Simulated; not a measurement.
# CH5BO2: geometry optimisation

Aim: relax CH5BO2 at this level.

The runs use an electronic-structure code; RKS wB97M-V/def2-SVP.

## (1) The system as given

9 atoms, charge 0, spin multiplicity 1.

Atoms are counted from 1 here; the program's logs count them from 0.

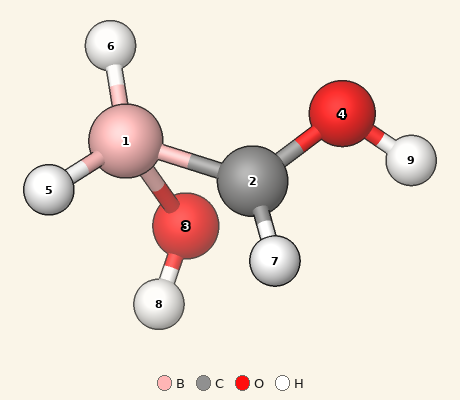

As it starts; boron pink, carbon grey, oxygen red, hydrogen white; atoms are numbered from 1 in the order of the file.

Coordinates:

```
B     0.65874    0.57280   -0.69769
C    -0.53511    0.11656    0.19918
O     0.71963   -0.91805    0.00558
O    -0.63645    0.50450    1.48352
H     0.54719    0.49571   -1.91034
H     1.49161    1.30597   -0.20134
H    -1.41585   -0.42762   -0.20394
H     0.45692   -1.57266   -0.67279
H    -1.19818   -0.12342    1.98072
```

## (2) Relaxation

The input, input.yaml:

```yaml
crystal:
  periodic: [false, false, false]
  atoms:
    - { symbol: B, position_ang: [0.658739, 0.572803, -0.697687] }
    - { symbol: C, position_ang: [-0.53511, 0.116558, 0.199178] }
    - { symbol: O, position_ang: [0.719632, -0.918049, 0.005584] }
    - { symbol: O, position_ang: [-0.636445, 0.504504, 1.483519] }
    - { symbol: H, position_ang: [0.547185, 0.495713, -1.910342] }
    - { symbol: H, position_ang: [1.491608, 1.305972, -0.201338] }
    - { symbol: H, position_ang: [-1.415854, -0.427619, -0.203944] }
    - { symbol: H, position_ang: [0.456924, -1.572664, -0.67279] }
    - { symbol: H, position_ang: [-1.198178, -0.123417, 1.98072] }
basis:
  gaussian: { orbitals: def2-SVP }
hamiltonian:
  xc: { name: wB97M-V }
output:
  forces: true
relax:
  f_tol: 0.003
  max_steps: 120
```

On the command line:

```
$ dft run input.yaml --threads 1 --pin off --max-ram 2560MiB --backend cpu --events-out ev --progress --plain --runs-dir out
```

Log:

```text
Warning: RAYON_NUM_THREADS=1 ignored (pool sized by the plan → 1); use --threads N
The last accepted step is kept in <dir> (removed where the run ends without a failure and the disk answers)
Engine: dft, x86_64-unknown-linux-gnu
Functional definition: wB97M-V
  parameter omega = 0.3/bohr
  parameter cx = 0.15
  parameter cx01 = 1.007
  parameter cx10 = 0.259
  parameter css00 = 0.443
  parameter css04 = -1.437
  parameter css10 = -4.535
  parameter css20 = -3.390
  parameter css43 = 4.278
  parameter cos00 = 1.000
  parameter cos10 = 1.358
  parameter cos20 = 2.924
  parameter cos21 = -8.812
  parameter cos60 = -1.390
  parameter cos61 = 9.142
  parameter b = 6.0
  parameter c = 0.01
  gx(w, u) = 1 - cx + cx01*u + cx10*w
  gss(w, u) = css00 + css04*u^4 + css10*w + css20*w^2 + css43*w^4*u^3
  gos(w, u) = cos00 + cos10*w + (cos20 + cos21*u)*w^2 + (cos60 + cos61*u)*w^6
  exchange = spin_sum(e_x_unif_sr(omega)*gx(b97_w, b97_u_x)) + cx*exact_x_sr(omega) + exact_x_lr(omega)
  correlation = spin_sum(e_c_pw_mod_same_spin*gss(b97_w, b97_u_same))
      + integral(e_c_pw_mod_opposite_spin*gos(b97_w_opposite, b97_u_opposite)) + vv10(b, c)
887 factors; integrals over basis functions are off by at most 3.2e-4 eV
257 factors; integrals over basis functions are off by at most 4.6e-7 eV
mean field evaluation 1: about -5877.7135 eV, gradient 4.0e1 eV
mean field evaluation 2: about -5878.3230 eV, gradient 3.9e1 eV
mean field evaluation 4: about -5880.8247 eV, gradient 1.9e0 eV
mean field evaluation 8: about -5880.8328 eV, gradient 3.5e-2 eV
mean field -5880.83276557 eV, -216.1166179630 hartree, gradient 3.3e-5 eV, S^2 0.000000; 0 other end points of the search recorded, 0 dependent functions left out
the calculation of the forces begins
reference -5880.83280199 eV, -216.1166193016 hartree; 16, 16 occupied and 65, 65 virtual orbitals, 887 factors
relax step   1: F+E_penalty+E_count = -5880.83276557 eV  Δ(F+E_penalty+E_count) = +0.000e0 eV  max|allowed force component| = 6.378e-1 eV/Å  Δτ_max = 0.0000 Å  (26 SCF iters, accepted)
these checks for a lower state are left out or cut short: starts, cluster_reference, orbital_swaps, neighbouring_geometries, increment
887 factors; integrals over basis functions are off by at most 3.1e-4 eV
257 factors; integrals over basis functions are off by at most 4.6e-7 eV
mean field evaluation 16: about -5880.8480 eV, gradient 1.3e0 eV
mean field -5880.85434459 eV, -216.1174109775 hartree, gradient 3.5e-5 eV, S^2 0.000000; 0 other end points of the search recorded, 0 dependent functions left out
the calculation of the forces begins
reference -5880.85438096 eV, -216.1174123139 hartree; 16, 16 occupied and 65, 65 virtual orbitals, 887 factors
relax step   2: F+E_penalty+E_count = -5880.85434459 eV  Δ(F+E_penalty+E_count) = -2.158e-2 eV  max|allowed force component| = 3.721e-1 eV/Å  Δτ_max = 0.0170 Å  (27 SCF iters, accepted)
these checks for a lower state are left out or cut short: starts, cluster_reference, orbital_swaps, neighbouring_geometries, increment
887 factors; integrals over basis functions are off by at most 3.0e-4 eV
257 factors; integrals over basis functions are off by at most 4.6e-7 eV
mean field -5880.86581082 eV, -216.1178323535 hartree, gradient 3.6e-5 eV, S^2 0.000000; 0 other end points of the search recorded, 0 dependent functions left out
the calculation of the forces begins
reference -5880.86584717 eV, -216.1178336895 hartree; 16, 16 occupied and 65, 65 virtual orbitals, 887 factors
relax step   3: F+E_penalty+E_count = -5880.86581082 eV  Δ(F+E_penalty+E_count) = -1.147e-2 eV  max|allowed force component| = 2.012e-1 eV/Å  Δτ_max = 0.0188 Å  (27 SCF iters, accepted)
these checks for a lower state are left out or cut short: starts, cluster_reference, orbital_swaps, neighbouring_geometries, increment
887 factors; integrals over basis functions are off by at most 3.0e-4 eV
257 factors; integrals over basis functions are off by at most 4.6e-7 eV
mean field -5880.86966330 eV, -216.1179739298 hartree, gradient 3.5e-5 eV, S^2 0.000000; 0 other end points of the search recorded, 0 dependent functions left out
the calculation of the forces begins
reference -5880.86969971 eV, -216.1179752676 hartree; 16, 16 occupied and 65, 65 virtual orbitals, 887 factors
relax step   4: F+E_penalty+E_count = -5880.86966330 eV  Δ(F+E_penalty+E_count) = -3.852e-3 eV  max|allowed force component| = 1.460e-1 eV/Å  Δτ_max = 0.0194 Å  (27 SCF iters, accepted)
these checks for a lower state are left out or cut short: starts, cluster_reference, orbital_swaps, neighbouring_geometries, increment
887 factors; integrals over basis functions are off by at most 3.0e-4 eV
257 factors; integrals over basis functions are off by at most 4.6e-7 eV
mean field evaluation 32: about -5880.8702 eV, gradient 2.1e-3 eV
mean field -5880.87079021 eV, -216.1180153429 hartree, gradient 3.5e-5 eV, S^2 0.000000; 0 other end points of the search recorded, 0 dependent functions left out
the calculation of the forces begins
reference -5880.87082666 eV, -216.1180166824 hartree; 16, 16 occupied and 65, 65 virtual orbitals, 887 factors
relax step   5: F+E_penalty+E_count = -5880.87079021 eV  Δ(F+E_penalty+E_count) = -1.127e-3 eV  max|allowed force component| = 1.865e-1 eV/Å  Δτ_max = 0.0103 Å  (27 SCF iters, accepted)
these checks for a lower state are left out or cut short: starts, cluster_reference, orbital_swaps, neighbouring_geometries, increment
887 factors; integrals over basis functions are off by at most 3.1e-4 eV
257 factors; integrals over basis functions are off by at most 4.6e-7 eV
mean field -5880.87125123 eV, -216.1180322851 hartree, gradient 3.8e-5 eV, S^2 0.000000; 0 other end points of the search recorded, 0 dependent functions left out
the calculation of the forces begins
reference -5880.87128773 eV, -216.1180336263 hartree; 16, 16 occupied and 65, 65 virtual orbitals, 887 factors
relax step   6: F+E_penalty+E_count = -5880.87125123 eV  Δ(F+E_penalty+E_count) = -4.610e-4 eV  max|allowed force component| = 7.605e-2 eV/Å  Δτ_max = 0.0251 Å  (26 SCF iters, accepted)
these checks for a lower state are left out or cut short: starts, cluster_reference, orbital_swaps, neighbouring_geometries, increment
887 factors; integrals over basis functions are off by at most 3.1e-4 eV
257 factors; integrals over basis functions are off by at most 4.7e-7 eV
mean field -5880.87266872 eV, -216.1180843768 hartree, gradient 3.6e-5 eV, S^2 0.000000; 0 other end points of the search recorded, 0 dependent functions left out
the calculation of the forces begins
reference -5880.87270520 eV, -216.1180857173 hartree; 16, 16 occupied and 65, 65 virtual orbitals, 887 factors
relax step   7: F+E_penalty+E_count = -5880.87266872 eV  Δ(F+E_penalty+E_count) = -1.417e-3 eV  max|allowed force component| = 1.485e-2 eV/Å  Δτ_max = 0.0164 Å  (28 SCF iters, accepted)
these checks for a lower state are left out or cut short: starts, cluster_reference, orbital_swaps, neighbouring_geometries, increment
887 factors; integrals over basis functions are off by at most 3.1e-4 eV
257 factors; integrals over basis functions are off by at most 4.7e-7 eV
mean field -5880.87271347 eV, -216.1180860212 hartree, gradient 6.5e-5 eV, S^2 0.000000; 0 other end points of the search recorded, 0 dependent functions left out
the calculation of the forces begins
reference -5880.87274994 eV, -216.1180873616 hartree; 16, 16 occupied and 65, 65 virtual orbitals, 887 factors
relax step   8: F+E_penalty+E_count = -5880.87271347 eV  Δ(F+E_penalty+E_count) = -4.474e-5 eV  max|allowed force component| = 8.598e-3 eV/Å  Δτ_max = 0.0016 Å  (20 SCF iters, accepted)
these checks for a lower state are left out or cut short: starts, cluster_reference, orbital_swaps, neighbouring_geometries, increment
887 factors; integrals over basis functions are off by at most 3.1e-4 eV
257 factors; integrals over basis functions are off by at most 4.7e-7 eV
mean field -5880.87272736 eV, -216.1180865319 hartree, gradient 3.8e-5 eV, S^2 0.000000; 0 other end points of the search recorded, 0 dependent functions left out
the calculation of the forces begins
reference -5880.87276384 eV, -216.1180878722 hartree; 16, 16 occupied and 65, 65 virtual orbitals, 887 factors
relax step   9: F+E_penalty+E_count = -5880.87272736 eV  Δ(F+E_penalty+E_count) = -1.390e-5 eV  max|allowed force component| = 4.473e-3 eV/Å  Δτ_max = 0.0013 Å  (21 SCF iters, accepted)
these checks for a lower state are left out or cut short: starts, cluster_reference, orbital_swaps, neighbouring_geometries, increment
887 factors; integrals over basis functions are off by at most 3.1e-4 eV
257 factors; integrals over basis functions are off by at most 4.7e-7 eV
mean field -5880.87272380 eV, -216.1180864011 hartree, gradient 3.6e-5 eV, S^2 0.000000; 0 other end points of the search recorded, 0 dependent functions left out
the calculation of the forces begins
reference -5880.87276027 eV, -216.1180877413 hartree; 16, 16 occupied and 65, 65 virtual orbitals, 887 factors
relax step  10: F+E_penalty+E_count = -5880.87272380 eV  Δ(F+E_penalty+E_count) = +3.559e-6 eV  max|allowed force component| = 4.858e-3 eV/Å  Δτ_max = 0.0016 Å  (21 SCF iters, rejected (line search))
these checks for a lower state are left out or cut short: starts, cluster_reference, orbital_swaps, neighbouring_geometries, increment
887 factors; integrals over basis functions are off by at most 3.1e-4 eV
257 factors; integrals over basis functions are off by at most 4.7e-7 eV
mean field -5880.87273019 eV, -216.1180866357 hartree, gradient 2.1e-5 eV, S^2 0.000000; 0 other end points of the search recorded, 0 dependent functions left out
the calculation of the forces begins
reference -5880.87276666 eV, -216.1180879760 hartree; 16, 16 occupied and 65, 65 virtual orbitals, 887 factors
relax step  11: F+E_penalty+E_count = -5880.87273019 eV  Δ(F+E_penalty+E_count) = -2.825e-6 eV  max|allowed force component| = 2.475e-3 eV/Å  Δτ_max = 0.0008 Å  (20 SCF iters, accepted)
887 factors; integrals over basis functions are off by at most 3.1e-4 eV
257 factors; integrals over basis functions are off by at most 4.7e-7 eV
mean field evaluation 64: about -5877.8080 eV, gradient 4.0e1 eV
mean field -5880.87273019 eV, -216.1180866357 hartree, gradient 2.1e-5 eV, S^2 0.000000; 1 other end points of the search recorded, 0 dependent functions left out
the calculation of the forces begins
reference -5880.87276666 eV, -216.1180879760 hartree; 16, 16 occupied and 65, 65 virtual orbitals, 887 factors
Total energy: -5880.87276666 eV, -216.1180879760 hartree
Atom 0 at     0.652074     0.602108    -0.705283 Å, force     0.002475     0.001813    -0.000507 eV/Å
Atom 1 at    -0.513928     0.095443     0.187082 Å, force    -0.000617    -0.001196     0.001015 eV/Å
Atom 2 at     0.666865    -0.898884     0.029500 Å, force    -0.001041     0.001297     0.000421 eV/Å
Atom 3 at    -0.634848     0.488603     1.472855 Å, force    -0.000142    -0.000219    -0.000950 eV/Å
Atom 4 at     0.554537     0.484324    -1.902390 Å, force     0.000056    -0.000414     0.000173 eV/Å
Atom 5 at     1.484573     1.310766    -0.209506 Å, force    -0.000141    -0.000099    -0.000303 eV/Å
Atom 6 at    -1.402102    -0.403048    -0.229428 Å, force     0.000041    -0.000703     0.000301 eV/Å
Atom 7 at     0.438782    -1.570456    -0.628624 Å, force    -0.000587    -0.000572    -0.000837 eV/Å
Atom 8 at    -1.157453    -0.155054     1.968693 Å, force    -0.000044     0.000092     0.000686 eV/Å
Dipole moment:    -0.544688    -0.683490     0.045397 e Å
```

It took 42 s on 1 thread of Intel Xeon 6975P-C (Granite Rapids), shared host; peak memory 0.24 GiB.

Step by step:

```tsv
step	energy from step 1 (eV)	largest force component (eV/Å)
1	0.0000	0.6378
2	-0.0216	0.3721
3	-0.0330	0.2012
4	-0.0369	0.1460
5	-0.0380	0.1865
6	-0.0385	0.0760
7	-0.0399	0.0148
8	-0.0399	0.0086
9	-0.0400	0.0045
10	-0.0400	0.0049
11	-0.0400	0.0025
```

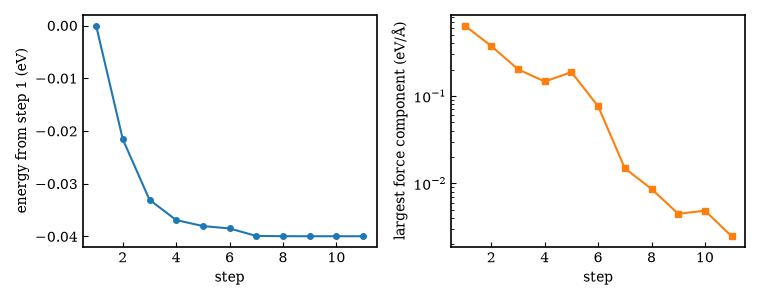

Energy and largest force along the relaxation.

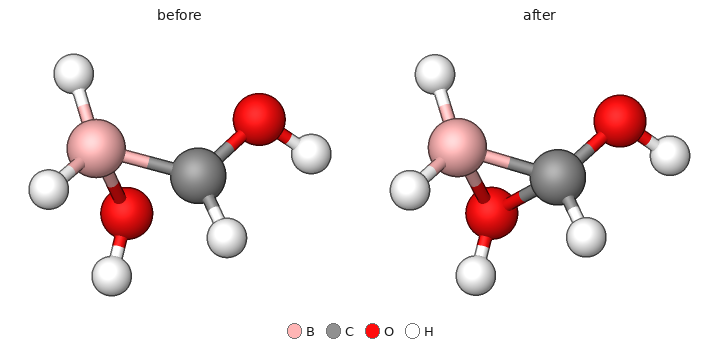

Before and after, at one scale.

Bonds that changed most:

```tsv
bond	before (Å)	after (Å)	change (Å)
C2–O3	1.638	1.552	-0.086
B1–O3	1.650	1.671	+0.022
B1–H6	1.216	1.200	-0.015
B1–H5	1.220	1.207	-0.013
O4–H9	0.978	0.966	-0.012
O3–H8	0.979	0.968	-0.011
C2–H7	1.111	1.100	-0.011
B1–C2	1.561	1.553	-0.008
```

## (3) Results

| quantity | value |
| --- | --- |
| energy gained | 0.0400 eV |
| root mean square move | 0.038 Å |
| dipole moment | 4.20 D |

Bond lengths: B1–C2 1.553 Å, B1–O3 1.671 Å, B1–H5 1.207 Å, B1–H6 1.200 Å, C2–O3 1.552 Å, C2–O4 1.350 Å, C2–H7 1.100 Å, O3–H8 0.968 Å, O4–H9 0.966 Å. Angles: C2–B1–O3 57.4°, C2–B1–H5 118.5°, C2–B1–H6 118.4°, O3–B1–H5 110.4°, O3–B1–H6 110.0°, H5–B1–H6 121.6°, B1–C2–O3 65.1°, B1–C2–O4 121.3°, B1–C2–H7 122.4°, O3–C2–O4 110.6°, O3–C2–H7 106.6°, O4–C2–H7 114.8°, B1–O3–C2 57.5°, B1–O3–H8 108.8°, C2–O3–H8 109.5°, C2–O4–H9 110.1°. No frequencies were computed here.
